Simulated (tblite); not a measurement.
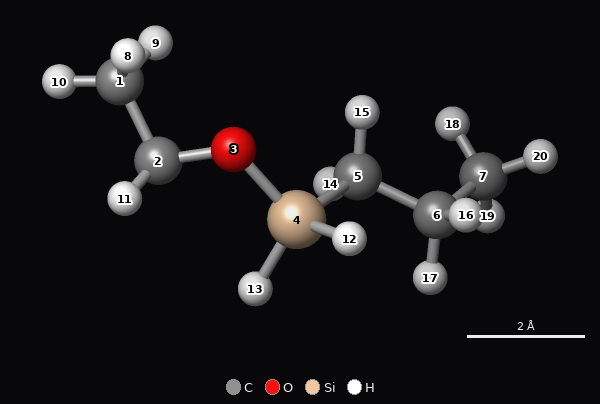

Fig. 1: The input geometry (ball-and-stick view, seen at a tilt; atoms are numbered from 1 in the order of the input). Bond lengths as drawn: C–C 1.51 to 1.52 Å, C–H 1.08 to 1.13 Å, C–O 1.37 Å, C–Si 1.88 Å, H–Si 1.47 to 1.49 Å and O–Si 1.70 Å.

C₅H₁₃OSi: geometry relaxation

The run: geometry relaxation of C₅H₁₃OSi, multiplicity 2, SMILES C[CH]O[SiH2]CCC. Method and program: GFN2-xTB geometry optimisation, gas phase (tblite 0.8.0).

It belongs to a series of runs on one base structure; here: H added to sp2 C.

### Input file
```
{"job": {"kind": "relax", "xc": "GFN2-xTB", "basis": "xTB"}, "charge": 0, "multiplicity": 2}
C      3.673200     0.774700    -0.198700
C      2.755400    -0.437100    -0.085500
O      1.715100    -0.201000    -0.950200
Si     0.301300    -1.084800    -0.597300
C     -0.935200     0.118200     0.139700
C     -2.345200    -0.353300    -0.195700
C     -3.282700     0.669600     0.411300
H      3.938800     0.944500    -1.275000
H      3.037300     1.652400     0.054100
H      4.547400     0.718200     0.435400
H      3.371200    -1.314900    -0.390500
H     -0.273100    -1.583500    -1.874300
H      0.582300    -2.192400     0.321900
H     -0.824100     0.189400     1.236600
H     -0.721900     1.122400    -0.306700
H     -2.516900    -0.546500    -1.240100
H     -2.542900    -1.320500     0.349600
H     -2.714300     1.569100     0.748200
H     -3.751000     0.259000     1.330700
H     -4.019900     1.027400    -0.326300
```

The first line tells a small driver script what to run in tblite; the rest is the geometry in Å.

Launched with:
```bash
OMP_NUM_THREADS=1 python <driver script> task.json out
```

### Output
```
step      E/eV     max force
  0    -627.69363    3.174
  1    -628.01860    1.894
  2    -628.19465    0.872
  3    -628.26323    0.664
  4    -628.33097    0.830
  5    -628.37350    0.760
  6    -628.41862    0.566
  7    -628.45303    0.615
  8    -628.48302    0.521
  9    -628.50546    0.291
 10    -628.52259    0.291
 11    -628.53769    0.297
 12    -628.55191    0.305
 13    -628.56340    0.247
 14    -628.57264    0.200
 15    -628.58027    0.172
 16    -628.58567    0.206
 17    -628.58908    0.161
 18    -628.59136    0.125
 19    -628.59351    0.119
 20    -628.59573    0.147
 21    -628.59760    0.149
 22    -628.59945    0.123
 23    -628.60157    0.142
 24    -628.60532    0.169
 25    -628.60867    0.197
 26    -628.61198    0.154
 27    -628.61485    0.112
 28    -628.61830    0.147
 29    -628.62253    0.208
 30    -628.62795    0.265
 31    -628.63389    0.258
 32    -628.64061    0.322
 33    -628.64699    0.390
 34    -628.65928    0.363
 35    -628.67415    0.508
 36    -628.68222    0.184
 37    -628.68721    0.223
 38    -628.69519    0.255
 39    -628.70411    0.245
 40    -628.71382    0.185
 41    -628.71593    0.282
 42    -628.72154    0.146
 43    -628.72448    0.143
 44    -628.73144    0.138
 45    -628.73420    0.133
 46    -628.73623    0.116
 47    -628.73862    0.118
 48    -628.74141    0.139
 49    -628.74400    0.132
 50    -628.74618    0.117
 51    -628.74834    0.116
 52    -628.75076    0.126
 53    -628.75341    0.128
 54    -628.75561    0.102
 55    -628.75755    0.134
 56    -628.75910    0.123
 57    -628.76124    0.095
 58    -628.76218    0.088
 59    -628.76343    0.078
 60    -628.76486    0.105
 61    -628.76677    0.113
 62    -628.76824    0.066
 63    -628.76912    0.063
 64    -628.76964    0.055
 65    -628.77009    0.050
 66    -628.77054    0.056
 67    -628.77093    0.044
 68    -628.77122    0.047
 69    -628.77150    0.048
 70    -628.77177    0.035
 71    -628.77198    0.032
 72    -628.77215    0.032
 73    -628.77233    0.041
 74    -628.77257    0.047
 75    -628.77288    0.044
 76    -628.77322    0.036
 77    -628.77356    0.039
 78    -628.77391    0.045
 79    -628.77429    0.041
 80    -628.77466    0.037
 81    -628.77501    0.041
 82    -628.77540    0.058
 83    -628.77592    0.057
 84    -628.77654    0.062
 85    -628.77710    0.048
 86    -628.77746    0.039
 87    -628.77769    0.043
 88    -628.77791    0.035
 89    -628.77811    0.025
 90    -628.77825    0.021
 91    -628.77835    0.019
 92    -628.77846    0.022
 93    -628.77860    0.026
 94    -628.77873    0.025
 95    -628.77883    0.024
 96    -628.77890    0.025
 97    -628.77899    0.026
 98    -628.77911    0.028
 99    -628.77923    0.020
100    -628.77933    0.018
101    -628.77941    0.019
102    -628.77951    0.026
103    -628.77962    0.032
104    -628.77972    0.028
105    -628.77979    0.018
106    -628.77986    0.021
107    -628.77996    0.024
108    -628.78013    0.026
109    -628.78036    0.032
110    -628.78060    0.031
111    -628.78079    0.035
112    -628.78096    0.031
113    -628.78112    0.026
114    -628.78127    0.022
115    -628.78136    0.019
116    -628.78141    0.017
117    -628.78146    0.015
118    -628.78152    0.015
119    -628.78158    0.012
120    -628.78163    0.014
121    -628.78166    0.015
122    -628.78169    0.014
123    -628.78173    0.014
124    -628.78178    0.018
125    -628.78185    0.020
126    -628.78192    0.022
127    -628.78201    0.025
128    -628.78210    0.021
129    -628.78218    0.019
130    -628.78226    0.018
131    -628.78234    0.019
132    -628.78242    0.024
133    -628.78253    0.026
134    -628.78266    0.027
135    -628.78284    0.030
136    -628.78308    0.036
137    -628.78342    0.052
138    -628.78369    0.044
139    -628.78401    0.061
140    -628.78435    0.045
141    -628.78468    0.035
142    -628.78483    0.030
143    -628.78500    0.027
144    -628.78517    0.023
145    -628.78528    0.023
146    -628.78536    0.025
147    -628.78542    0.018
148    -628.78545    0.013
149    -628.78548    0.010
```

### Trajectory as extended XYZ (Å, eV, eV/Å), 5 of the 150 frames kept, from step=0 to step=149
```
20
Properties=species:S:1:pos:R:3:forces:R:3 step=0 energy=-627.69363
C     3.6732    0.7747   -0.1987   -1.1930   0.6990  -0.0480
C     2.7554   -0.4371   -0.0855    2.2490   0.7790  -2.1000
O     1.7151   -0.2010   -0.9502   -1.5580  -1.5440   1.0240
Si    0.3013   -1.0848   -0.5973    0.7980   0.1460  -0.8100
C    -0.9352    0.1182    0.1397    0.5450   0.1560  -0.3380
C    -2.3452   -0.3533   -0.1957    0.0120  -0.5760   1.7160
C    -3.2827    0.6696    0.4113   -0.6340   1.0170   0.4720
H     3.9388    0.9445   -1.2750    0.0760  -0.3330   0.8170
H     3.0373    1.6524    0.0541    0.6450  -0.3070   0.0990
H     4.5474    0.7182    0.4354    0.0130   0.0090  -0.0600
H     3.3712   -1.3149   -0.3905   -0.9090  -0.0910   0.7030
H    -0.2731   -1.5835   -1.8743    0.4360   0.1270   0.2510
H     0.5823   -2.1924    0.3219    0.0620   0.0470  -0.1110
H    -0.8241    0.1894    1.2366   -0.1210   0.1250  -0.5140
H    -0.7219    1.1224   -0.3067   -0.4240  -0.6220   0.4420
H    -2.5169   -0.5465   -1.2401    0.0980   0.2240  -0.3310
H    -2.5429   -1.3205    0.3496    0.3970   0.6170  -0.6870
H    -2.7143    1.5691    0.7482   -0.4470  -0.5780  -0.3320
H    -3.7510    0.2590    1.3307   -0.0760   0.3870  -0.7870
H    -4.0199    1.0274   -0.3263    0.0290  -0.2820   0.5940
20
Properties=species:S:1:pos:R:3:forces:R:3 step=37 energy=-628.68721
C     3.8303    0.8160   -0.3196   -0.1230  -0.0310   0.0330
C     2.9489   -0.3672   -0.4320   -0.0050  -0.2040   0.0890
O     1.6287   -0.2042   -0.2620    0.0570  -0.0630  -0.0750
Si    0.3098   -1.1378   -0.4642    0.0420  -0.0310  -0.0540
C    -1.0105    0.0645    0.1427    0.0790  -0.0220  -0.0190
C    -2.4450   -0.3259   -0.1867    0.0760   0.0160   0.0100
C    -3.4032    0.6777    0.4512   -0.0520   0.0340  -0.0560
H     4.2597    1.0826   -1.2903    0.1050  -0.0060   0.0480
H     3.2422    1.6576    0.0324   -0.0490   0.0920  -0.0030
H     4.6444    0.6427    0.3866    0.0600  -0.0300  -0.0960
H     3.3328   -1.3724   -0.5240   -0.0270   0.1220  -0.0460
H     0.1410   -1.5437   -1.8645    0.0260   0.0320  -0.0440
H     0.3737   -2.3755    0.3210    0.0420  -0.0060   0.0630
H    -0.9030    0.1890    1.2238   -0.1080   0.0070  -0.0350
H    -0.8189    1.0444   -0.3038   -0.0010  -0.0040   0.0800
H    -2.5820   -0.3109   -1.2710    0.0730  -0.0010   0.0260
H    -2.6581   -1.3470    0.1419    0.0160   0.1150   0.0670
H    -2.9306    1.6604    0.4361   -0.1790  -0.0030   0.0180
H    -3.6368    0.4254    1.4857    0.0690  -0.0050  -0.1090
H    -4.3285    0.7350   -0.1161   -0.1010  -0.0120   0.1040
20
Properties=species:S:1:pos:R:3:forces:R:3 step=74 energy=-628.77257
C     3.8883    0.7532   -0.3140    0.0040  -0.0160   0.0060
C     2.9771   -0.4116   -0.3773   -0.0050  -0.0080  -0.0070
O     1.6680   -0.2018   -0.1899    0.0070   0.0140   0.0050
Si    0.3088   -1.0637   -0.4143    0.0180  -0.0050   0.0000
C    -1.0103    0.1352    0.2180   -0.0080  -0.0190  -0.0100
C    -2.4125   -0.2698   -0.2166   -0.0160  -0.0050  -0.0030
C    -3.4771    0.6317    0.3969    0.0030  -0.0140   0.0330
H     4.3062    0.9942   -1.2977   -0.0060   0.0020   0.0100
H     3.3373    1.6159    0.0522    0.0150  -0.0020  -0.0060
H     4.7315    0.5612    0.3532    0.0060  -0.0110  -0.0060
H     3.2966   -1.3710   -0.7475    0.0020   0.0070   0.0050
H     0.1479   -1.4051   -1.8343    0.0020  -0.0030  -0.0070
H     0.3296   -2.3234    0.3475    0.0140   0.0400  -0.0200
H    -0.9835    0.1732    1.3092    0.0050   0.0170  -0.0060
H    -0.8075    1.1491   -0.1329   -0.0060  -0.0050   0.0150
H    -2.4860   -0.2247   -1.3048    0.0190  -0.0120  -0.0110
H    -2.5973   -1.3053    0.0772   -0.0140   0.0040   0.0140
H    -3.3181    1.6660    0.0982   -0.0110  -0.0080  -0.0070
H    -3.4319    0.5797    1.4828   -0.0140   0.0130   0.0130
H    -4.4723    0.3277    0.0815   -0.0150   0.0100  -0.0190
20
Properties=species:S:1:pos:R:3:forces:R:3 step=112 energy=-628.78096
C     3.9674    0.6970   -0.3020    0.0010   0.0100   0.0030
C     2.9725   -0.3944   -0.3814    0.0020   0.0010   0.0010
O     1.6785   -0.1060   -0.1807    0.0090  -0.0010  -0.0050
Si    0.3148   -0.9573   -0.4334   -0.0010  -0.0040  -0.0070
C    -1.0379    0.1848    0.2283   -0.0070  -0.0140   0.0050
C    -2.4240   -0.3100   -0.1636   -0.0070  -0.0020  -0.0140
C    -3.5292    0.5921    0.3728   -0.0080  -0.0120  -0.0160
H     4.3428    0.9760   -1.2931    0.0120  -0.0050  -0.0060
H     3.5097    1.5743    0.1475   -0.0070  -0.0070   0.0200
H     4.8305    0.3955    0.2952   -0.0030   0.0070  -0.0110
H     3.2233   -1.3614   -0.7821    0.0060  -0.0070   0.0000
H     0.1623   -1.2563   -1.8647    0.0010   0.0050  -0.0030
H     0.3533   -2.2398    0.2846    0.0020   0.0030   0.0010
H    -0.9822    0.2410    1.3168    0.0030   0.0290   0.0110
H    -0.9077    1.2032   -0.1430    0.0140  -0.0180   0.0040
H    -2.4927   -0.3584   -1.2520   -0.0200  -0.0060  -0.0050
H    -2.5700   -1.3240    0.2156    0.0160   0.0110  -0.0050
H    -3.4122    1.6059   -0.0047    0.0090  -0.0010   0.0030
H    -3.4984    0.6249    1.4595   -0.0010   0.0110   0.0170
H    -4.5059    0.2238    0.0674   -0.0200   0.0010   0.0070
20
Properties=species:S:1:pos:R:3:forces:R:3 step=149 energy=-628.78548
C     3.9814    0.6687   -0.2262   -0.0080  -0.0010  -0.0020
C     2.9804   -0.4130   -0.3566   -0.0020   0.0000   0.0000
O     1.6834   -0.1084   -0.1985    0.0040  -0.0020   0.0030
Si    0.3099   -0.9266   -0.5030    0.0010   0.0030   0.0030
C    -1.0430    0.2422    0.1121    0.0030   0.0000   0.0000
C    -2.4323   -0.3340   -0.1313    0.0050  -0.0030   0.0010
C    -3.5326    0.5708    0.4117    0.0000  -0.0010  -0.0060
H     4.2460    1.1008   -1.1997    0.0020   0.0010   0.0030
H     3.5778    1.4655    0.3942    0.0010   0.0000   0.0020
H     4.9006    0.2900    0.2204   -0.0090  -0.0010  -0.0030
H     3.2297   -1.3641   -0.7960   -0.0020   0.0040  -0.0030
H     0.1983   -1.2184   -1.9392   -0.0010   0.0000  -0.0050
H     0.2952   -2.2079    0.2172    0.0070  -0.0050   0.0000
H    -0.9219    0.4319    1.1805   -0.0030  -0.0010   0.0000
H    -0.9713    1.2129   -0.3821    0.0040  -0.0010   0.0000
H    -2.5797   -0.4810   -1.2033    0.0000   0.0020   0.0040
H    -2.5056   -1.3156    0.3414   -0.0020   0.0010   0.0070
H    -3.4851    1.5510   -0.0583   -0.0020   0.0010  -0.0020
H    -3.4220    0.7020    1.4864    0.0030  -0.0010  -0.0040
H    -4.5142    0.1436    0.2175    0.0010   0.0040   0.0010
```

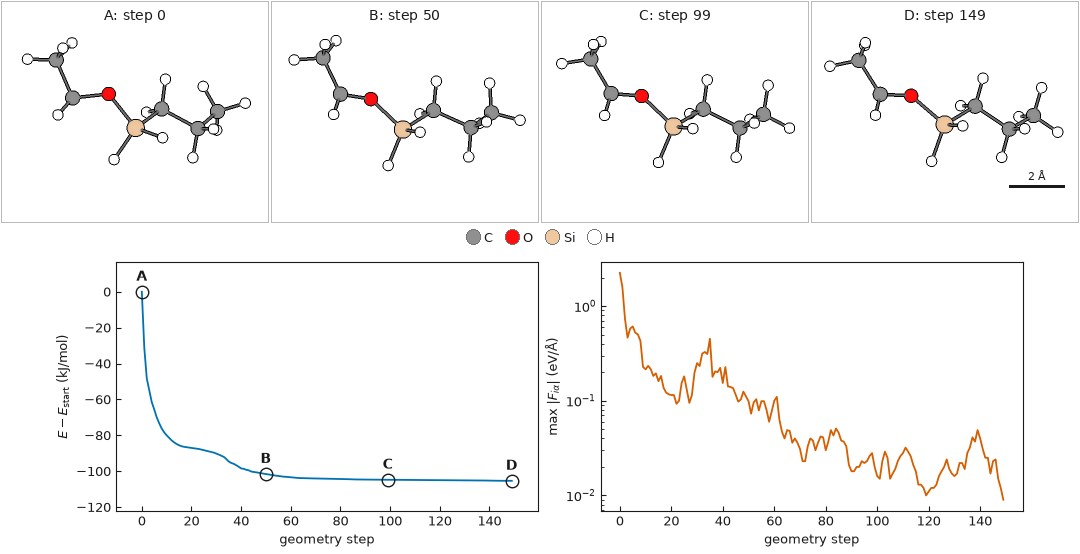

Fig. 2: Frames of the relaxation (ball-and-stick view, seen at a tilt) above the curves, on which the letters mark them (steps are counted from 0).

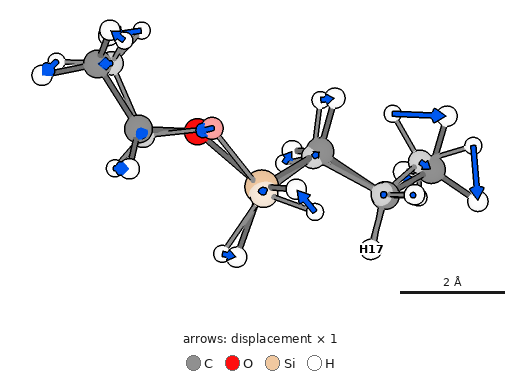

Fig. 3: Start (faint) and end (solid) with the displacements as blue arrows, at true length (ball-and-stick view, seen at a tilt). The two geometries are laid on each other by the best rigid fit. H20 moves most after the best rigid fit: 1.15 Å. By element the largest moves are H 1.15 Å, O 0.76 Å, C 0.35 Å, Si 0.19 Å. Among the contacts that change: O3–Si4 1.704 → 1.627 Å, C1–C2 1.524 → 1.480 Å, C2–H11 1.115 → 1.077 Å, C6–H17 1.128 → 1.092 Å. Among the angles that change: C2–O3–Si4 114.1° → 132.8°, C1–C2–H11 105.8° → 121.7°, C1–C2–O3 105.8° → 118.5°. After 149 geometry steps the energy has fallen by 105.3 kJ/mol. Largest force component: 2.2 eV/Å at the start, 0.009 eV/Å at the end. (Atoms are counted from 1 in the order of the input.)

### Results in brief

| quantity | value |
| --- | --- |
| outcome | converged |
| total energy | −628.7855 eV |
| hardware | 1 CPU thread, shared host |
| wall time | 1.1 s |
| peak memory | 0.18 GiB |

Hardware used: one thread of Arm Neoverse V2. The machine was shared with other jobs.
